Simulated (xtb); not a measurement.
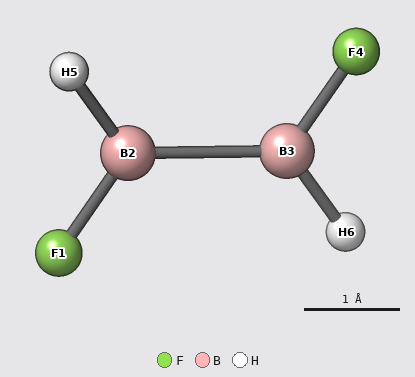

The structure (ball-and-stick view, seen at an oblique angle; atoms are numbered from 1 in the order of the input).

## Ts calculation of B₂H₂F₂ (part 1 of 2)

- system: B₂H₂F₂, SMILES FBBF
- method: GFN2-xTB (xtb 6.7.1 later snapshot)

The geometry was optimised with GFN2-xTB.

Input file (start.xyz):
```
6
start
F     -1.39170000     1.01882000    -0.78800000
B     -0.16960000     0.75120000    -0.37368000
B      0.16921000    -0.75092000     0.37399000
F      1.38895000    -1.01412000     0.79770000
H      0.59782000     1.62481000    -0.57765000
H     -0.59468000    -1.62979000     0.56765000
```

File .CHRG:
```
0
```

File .UHF:
```
0
```

File b.xyz:
```
6

F      0.154492     0.992467    -1.649778
B     -0.120366     0.741549    -0.385647
B      0.213785    -0.737157     0.352141
F      1.261031    -0.933145     1.127364
H     -0.689004     1.626570     0.156664
H     -0.503948    -1.676003     0.284756
```

File xcontrol:
```
$path
   nrun=1
   npoint=15
   anopt=10
   kpush=0.001
   kpull=-0.005
   ppull=0.05
   alp=1.2
$end
```

Command:
```bash
xtb start.xyz --input xcontrol --path b.xyz --gfn2 > xtb.out
```

What the program printed:
```
* xtb version 6.7.1
   ID    Z sym.   atoms
    1    9 F      1, 4
    2    5 B      2, 3
    3    1 H      5, 6

           -------------------------------------------------
          |                Calculation Setup                |
           -------------------------------------------------

          program call               : xtb start.xyz --input xcontrol --path b.xyz --gfn2
          coordinate file            : start.xyz
          omp threads                :                     1

           -------------------------------------------------
          |                 G F N 2 - x T B                 |
           -------------------------------------------------

      * Hamiltonian:
        H0-scaling (s, p, d)           1.850000    2.230000    2.230000
        zeta-weighting                 0.500000
      * Dispersion:
        s8                             2.700000
        a1                             0.520000
        a2                             5.000000
        s9                             5.000000
      * Repulsion:
        kExp                           1.500000    1.000000
        rExp                           1.000000
      * Coulomb:
        alpha                          2.000000
        third order                    shell-resolved
        anisotropic                    true
        a3                             3.000000
        a5                             4.000000
        cn-shift                       1.200000
        cn-exp                         4.000000
        max-rad                        5.000000

          ...................................................
          :                      SETUP                      :
          :.................................................:
          :  # basis functions                  18          :
          :  # atomic orbitals                  18          :
          :  # shells                           10          :
          :  # electrons                        22          :
          :  max. iterations                   250          :
          :  Hamiltonian                  GFN2-xTB          :
          :  restarted?                      false          :
          :  GBSA solvation                  false          :
          :  PC potential                    false          :
          :  electronic temp.          300.0000000     K    :
          :  accuracy                    1.0000000          :
          :  -> integral cutoff          0.2500000E+02      :
          :  -> integral neglect         0.1000000E-07      :
          :  -> SCF convergence          0.1000000E-05 Eh   :
          :  -> wf. convergence          0.1000000E-03 e    :
          :  Broyden damping             0.4000000          :
          :  net charge                          0          :
          :  unpaired electrons                  0          :
          ...................................................

 iter      E             dE          RMSdq      gap      omega  full diag
   1    -12.9804389 -0.129804E+02  0.134E+01    2.44       0.0  T
   2    -13.0573852 -0.769463E-01  0.818E+00    2.11       1.0  T
   3    -13.0656339 -0.824866E-02  0.212E+00    2.38       1.0  T
   4    -13.0691222 -0.348831E-02  0.858E-01    2.31       1.0  T
   5    -13.0691720 -0.498194E-04  0.444E-01    2.39       1.0  T
   6    -13.0696190 -0.446967E-03  0.214E-01    2.34       1.0  T
   7    -13.0697355 -0.116518E-03  0.190E-02    2.36       2.1  T
   8    -13.0697360 -0.521809E-06  0.147E-02    2.36       2.8  T
   9    -13.0697365 -0.506973E-06  0.204E-03    2.36      20.0  T
  10    -13.0697365 -0.960772E-08  0.199E-04    2.36     205.5  T
  11    -13.0697365 -0.492761E-11  0.124E-04    2.36     328.1  T

   *** convergence criteria satisfied after 11 iterations ***

         #    Occupation            Energy/Eh            Energy/eV
      -------------------------------------------------------------
         1        2.0000           -0.8212233             -22.3466
       ...           ...                  ...                  ...
         5        2.0000           -0.5361141             -14.5884
         6        2.0000           -0.5356000             -14.5744
         7        2.0000           -0.5313962             -14.4600
         8        2.0000           -0.5266652             -14.3313
         9        2.0000           -0.4966637             -13.5149
        10        2.0000           -0.4736540             -12.8888
        11        2.0000           -0.4055320             -11.0351 (HOMO)
        12                         -0.3188958              -8.6776 (LUMO)
        13                         -0.1955228              -5.3204
        14                          0.1762810               4.7968
        15                          0.2845165               7.7421
        16                          0.3822071              10.4004
       ...                                ...                  ...
        18                          0.5256537              14.3038
      -------------------------------------------------------------
                  HL-Gap            0.0866362 Eh            2.3575 eV
             Fermi-level           -0.3622139 Eh           -9.8563 eV

 SCC (total)                   0 d,  0 h,  0 min,  0.002 sec
 SCC setup                      ...        0 min,  0.000 sec (  2.275%)
 Dispersion                     ...        0 min,  0.000 sec (  1.115%)
 classical contributions        ...        0 min,  0.000 sec (  0.200%)
 integral evaluation            ...        0 min,  0.000 sec ( 11.847%)
 iterations                     ...        0 min,  0.001 sec ( 59.994%)
 molecular gradient             ...        0 min,  0.000 sec ( 20.706%)
 printout                       ...        0 min,  0.000 sec (  3.361%)

         :::::::::::::::::::::::::::::::::::::::::::::::::::::
         ::                     SUMMARY                     ::
         :::::::::::::::::::::::::::::::::::::::::::::::::::::
         :: total energy             -13.011717304102 Eh    ::
         :: gradient norm              0.000273007193 Eh/a0 ::
         :: HOMO-LUMO gap              2.357491043494 eV    ::
         ::.................................................::
         :: SCC energy               -13.069736327134 Eh    ::
         :: -> isotropic ES            0.052707948848 Eh    ::
         :: -> anisotropic ES          0.002190315626 Eh    ::
         :: -> anisotropic XC         -0.006430653134 Eh    ::
         :: -> dispersion             -0.001638566345 Eh    ::
         :: repulsion energy           0.058019023033 Eh    ::
         :: add. restraining           0.000000000000 Eh    ::
         :: total charge              -0.000000000000 e     ::
         :::::::::::::::::::::::::::::::::::::::::::::::::::::

           -------------------------------------------------
          |                Property Printout                |
           -------------------------------------------------

    * Orbital Energies and Occupations

         #    Occupation            Energy/Eh            Energy/eV
      -------------------------------------------------------------
         1        2.0000           -0.8212233             -22.3466
         2        2.0000           -0.8206736             -22.3317
         3        2.0000           -0.5617976             -15.2873
         4        2.0000           -0.5537922             -15.0695
         5        2.0000           -0.5361141             -14.5884
         6        2.0000           -0.5356000             -14.5744
         7        2.0000           -0.5313962             -14.4600
         8        2.0000           -0.5266652             -14.3313
         9        2.0000           -0.4966637             -13.5149
        10        2.0000           -0.4736540             -12.8888
        11        2.0000           -0.4055320             -11.0351 (HOMO)
        12                         -0.3188958              -8.6776 (LUMO)
        13                         -0.1955228              -5.3204
        14                          0.1762810               4.7968
        15                          0.2845165               7.7421
        16                          0.3822071              10.4004
        17                          0.4079916              11.1020
        18                          0.5256537              14.3038
      -------------------------------------------------------------
                  HL-Gap            0.0866362 Eh            2.3575 eV
             Fermi-level           -0.3622139 Eh           -9.8563 eV

     #   Z          covCN         q      C6AA      α(0)
     1   9          0.722    -0.239    11.655     4.032
     2   5          2.600     0.309    17.390     7.079
     3   5          2.600     0.309    17.390     7.079
     4   9          0.722    -0.239    11.655     4.032
     5   1          0.935    -0.070     4.601     3.354
     6   1          0.935    -0.070     4.601     3.354

 Mol. C6AA /au·bohr⁶  :        369.111943
 Mol. C8AA /au·bohr⁸  :       8961.314169
 Mol. α(0) /au        :         28.927408

Wiberg/Mayer (AO) data.
largest (>0.10) Wiberg bond orders for each atom

 ---------------------------------------------------------------------------
     #   Z sym  total        # sym  WBO       # sym  WBO       # sym  WBO
 ---------------------------------------------------------------------------
     1   9      1.221 --     2      1.177
     2   5      3.137 --     1      1.177     5      0.967     3      0.967
     3   5      3.137 --     4      1.177     6      0.967     2      0.967
     4   9      1.221 --     3      1.177
     5   1      0.995 --     2      0.967
     6   1      0.995 --     3      0.967
 ---------------------------------------------------------------------------

Topologies differ in total number of bonds
Writing topology from bond orders to xtbtopo.mol

molecular dipole:
                 x           y           z       tot (Debye)
 q only:        0.001      -0.001      -0.003
   full:        0.000      -0.000      -0.001       0.004
molecular quadrupole (traceless):
                xx          xy          yy          xz          yz          zz
 q only:       -2.032       2.476       0.335      -2.360       1.830       1.697
  q+dip:       -3.281       3.076       1.880      -2.805       1.064       1.401
   full:       -3.885       2.150       0.425      -3.268       2.775       3.461
```

The xtb run behind this (6 atoms in its input) took 0.25 s of wall time on one thread of Arm Neoverse V2. The host was shared with other jobs, which can slow a run.
